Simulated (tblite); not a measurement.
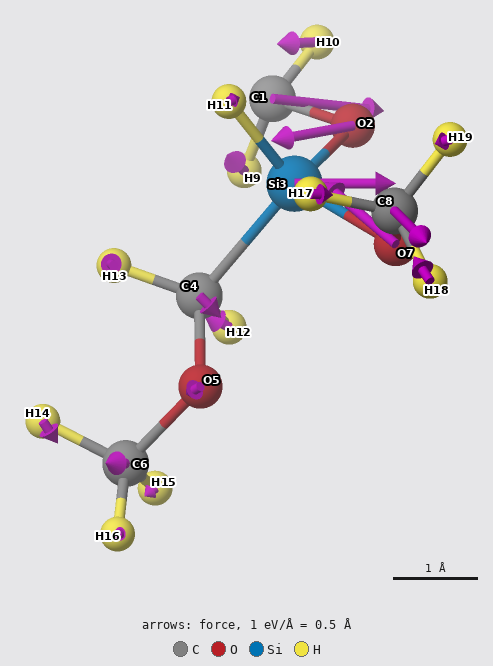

Starting geometry of C$_{4}$H$_{11}$O$_{3}$Si (multiplicity 2) with the computed forces as purple arrows. Style: ball-and-stick. Shown from a free direction.

These are results of GFN2-xTB geometry optimisation, gas phase (tblite 0.8.0), not measurements. 

Question: Is this structure relaxed? If not, where do the atoms go?

Answer: It isn't relaxed: the largest force vector, on C1, is 3.27 eV/Å. The final displacements have little in common with the starting forces (cosine between the two patterns 0.16). After 132 geometry steps the energy has fallen by 1.284 eV. H9 moves most after the best rigid fit: 1.43 Å. Largest moves by element: H 1.43 Å, O 0.81 Å, C 0.63 Å, Si 0.38 Å. Among the contacts that change: O2–Si3 1.724 → 1.624 Å, Si3–O7 1.704 → 1.611 Å, Si3–C4 1.859 → 1.918 Å, C1–H10 1.129 → 1.072 Å. Bond angles that change, for instance: C1–O2–Si3 111.5° → 133.9°, H9–C1–H10 105.6° → 122.1°, Si3–O7–C8 113.6° → 127.6°. Among other motions, groups turn about Si3–O7 by about 65°, O7–C8 by about 65°, Si3–C4 by about 25°.

Timing: the GFN2-xTB geometry optimisation behind this (19 atoms in its input) took 1 s of wall time on one thread of Arm Neoverse V1, with a peak memory of 0.18 GiB. The host was shared, so the time is rough.
